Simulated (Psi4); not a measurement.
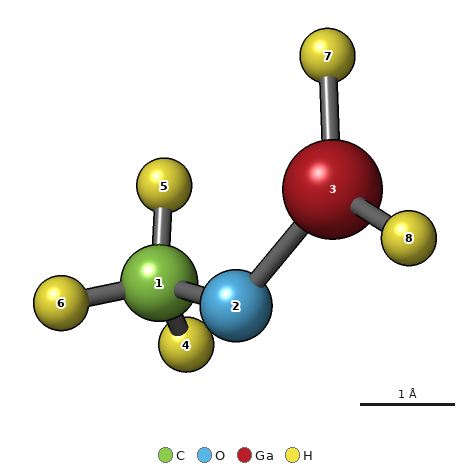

Figure 1. The structure (ball-and-stick view, seen at a tilt; atoms are numbered from 1 in the order of the input). Sticks mark near contacts. Bond lengths as drawn: C–H 1.10 Å, C–O 1.40 Å, Ga–H 1.55 to 1.56 Å and Ga–O 1.78 Å.

# Run report: CH₅GaO (charge +1), single-point calculation

System: CH₅GaO, charge +1, multiplicity 2.
Method: BP86/cc-pVDZ, UKS (Psi4 1.11).

The run did not end well. The geometry is that of the parent species in another charge or spin state. The geometry comes from this level: PBE0-D4/def2-TZVP.

Input file (input.in)
```
memory 1.6 GB

molecule geom {
  1 2
  C     -0.616800     0.972600    -0.422900
  O     -0.705300    -0.273500     0.213500
  Ga     0.703200    -1.302000     0.579300
  H     -1.200200     0.962000    -1.350600
  H      0.414200     1.256200    -0.676600
  H     -1.030600     1.754200     0.224300
  H      2.093900    -0.732800     0.142900
  H      0.341700    -2.636700     1.290100
  units angstrom
  symmetry c1
}

set {
  basis                cc-pVDZ
  reference            uks
  puream               true
  scf_type             pk
  dft_radial_points    99
  dft_spherical_points 590
  maxiter              150
  d_convergence        1e-06
  damping_percentage   30
  guess                sap
}

E, wfn = energy('bp86', return_wfn=True)
print_variables()
```

Launch command:
```bash
psi4 input.in input.out -n 1
```

What the program printed
```
Psi4 1.11 release

   => Loading Basis Set <=

    Name: CC-PVDZ
    Role: ORBITAL
    Keyword: BASIS

         ---------------------------------------------------------
                                   SCF
                              UKS Reference
                        1 Threads,   1525 MiB Core
         ---------------------------------------------------------

  ==> Geometry <==

    Molecular point group: c1
    Full point group: C1

    Geometry (in Angstrom), charge = 1, multiplicity = 2:

       Center              X                  Y                   Z               Mass
    ------------   -----------------  -----------------  -----------------  -----------------
         C           -0.915050382877     1.775240236661    -0.794575640001    12.000000000000
         O           -1.003550382877     0.529140236661    -0.158175640001    15.994914619570
         GA           0.404949617123    -0.499359763339     0.207624359999    68.925573500000
         H           -1.498450382877     1.764640236661    -1.722275640001     1.007825032230
         H            0.115949617123     2.058840236661    -1.048275640001     1.007825032230
         H           -1.328850382877     2.556840236661    -0.147375640001     1.007825032230
         H            1.795649617123     0.069840236661    -0.228775640001     1.007825032230
         H            0.043449617123    -1.834059763339     0.918424359999     1.007825032230

  Running in c1 symmetry.

  Rotational constants: A =      1.27825  B =      0.13378  C =      0.12392 [cm^-1]
  Rotational constants: A =  38320.85908  B =   4010.75428  C =   3715.12425 [MHz]
  Nuclear repulsion =  184.254938676774685

  Charge       = 1
  Multiplicity = 2
  Electrons    = 49
  Nalpha       = 25
  Nbeta        = 24

  ==> Algorithm <==

  SCF Algorithm Type is PK.
  DIIS enabled.
  MOM disabled.
  Fractional occupation disabled.
  Guess Type is SAP.
  Energy threshold   = 1.00e-06
  Density threshold  = 1.00e-06
  Integral threshold = 1.00e-12

  ==> Primary Basis <==

  Basis Set: CC-PVDZ
    Blend: CC-PVDZ
    Number of shells: 38
    Number of basis functions: 80
    Number of Cartesian functions: 84
    Spherical Harmonics?: true
    Max angular momentum: 2

  ==> DFT Potential <==

   => LibXC <=

    Version 7.1.2

   => Composite Functional: BP86 <=

    BP86 GGA Exchange-Correlation Functional

    Deriv               =              1
    GGA                 =           TRUE
    Meta                =          FALSE

    Exchange Hybrid     =          FALSE
    MP2 Hybrid          =          FALSE

   => Exchange Functionals <=

    1.0000     XC_GGA_X_B88

   => Correlation Functionals <=

    1.0000     XC_GGA_C_P86

   => LibXC Density Thresholds  <==

    XC_GGA_C_P86:  1.00E-15
    XC_GGA_X_B88:  1.00E-15

   => Molecular Quadrature <=

    Radial Scheme          =       TREUTLER
    Pruning Scheme         =           NONE
    Nuclear Scheme         =       TREUTLER

    Blocking Scheme        =         OCTREE
    BS radius alpha        =              1
    Pruning alpha          =              1
    Radial Points          =             99
    Spherical Points       =            590
    Total Points           =         444758
    Total Blocks           =           3192
    Max Points             =            256
    Max Functions          =             80
    Weights Tolerance      =       1.00E-15

  ==> Integral Setup <==

  Using in-core PK algorithm.
   Calculation information:
      Number of atoms:                   8
      Number of AO shells:              38
      Number of primitives:            159
      Number of atomic orbitals:        84
      Number of basis functions:        80

      Integral cutoff                 1.00e-12
      Number of threads:                 1

  Performing in-core PK
  Using 10500840 doubles for integral storage.
  We computed 271118 shell quartets total.
  Whereas there are 274911 unique shell quartets.

  ==> DiskJK: Disk-Based J/K Matrices <==

    J tasked:                  Yes
    K tasked:                   No
    wK tasked:                  No
    Memory [MiB]:              312
    Schwarz Cutoff:          1E-12

  Cached 50.0% of DFT collocation blocks in 0.452 [GiB].

  Minimum eigenvalue in the overlap matrix is 1.5893049543E-02.
  Reciprocal condition number of the overlap matrix is 3.1795376715E-03.
    Using symmetric orthogonalization.

  ==> Pre-Iterations <==

  ==> SAP guess <==

   => Molecular Quadrature <=

    Radial Scheme          =       TREUTLER
    Pruning Scheme         =           NONE
    Nuclear Scheme         =       TREUTLER

    Blocking Scheme        =         OCTREE
    BS radius alpha        =              1
    Pruning alpha          =              1
    Radial Points          =             99
    Spherical Points       =            590
    Total Points           =         444758
    Total Blocks           =           3192
    Max Points             =            256
    Max Functions          =             80
    Weights Tolerance      =       1.00E-15

   -------------------------------------------------------
    Irrep   Nso     Nmo     Nalpha   Nbeta   Ndocc  Nsocc
   -------------------------------------------------------
     A         80      80      25      24      24       1
   -------------------------------------------------------
    Total      80      80      25      24      24       1
   -------------------------------------------------------

  ==> Iterations <==

                        Total Energy        Delta E     RMS |[F,P]|

   @UKS iter   1: -2039.55058438586798   -2.03955e+03   2.04464e-02 ADIIS/DIIS
   @UKS iter   2: -2023.80812862101379    1.57425e+01   4.79905e-02 ADIIS/DIIS/DAMP=30%

Exception: ADIIS minimization failed. File a bug, and include your entire input and output files.

Printing out the relevant lines from the Psithon --> Python processed input file:
    core.set_global_option("DFT_SPHERICAL_POINTS", 590)
    core.set_global_option("MAXITER", 150)
    core.set_global_option("D_CONVERGENCE", 1e-06)
    core.set_global_option("DAMPING_PERCENTAGE", 30)
    core.set_global_option("GUESS", "sap")
--> E, wfn = energy('bp86', return_wfn=True)
    print_variables()

!----------------------------------------------------------------------------------!
!                                                                                  !
!  ADIIS minimization failed. File a bug, and include your entire input and output !
!     files.                                                                       !
!                                                                                  !
!----------------------------------------------------------------------------------!

    Psi4 run time: 0:00:10.22
```

What the run reported

| quantity | value |
| --- | --- |
| outcome | not converged |
| hardware | 1 thread of Intel Xeon (Granite Rapids), 16 GiB of memory available, shared host |
| wall time | 11 s |
| peak memory | 0.93 GiB |

What went wrong

The run did not converge: “ADIIS minimization failed. File a bug, and include your entire input and output files.” Its last values are not results.
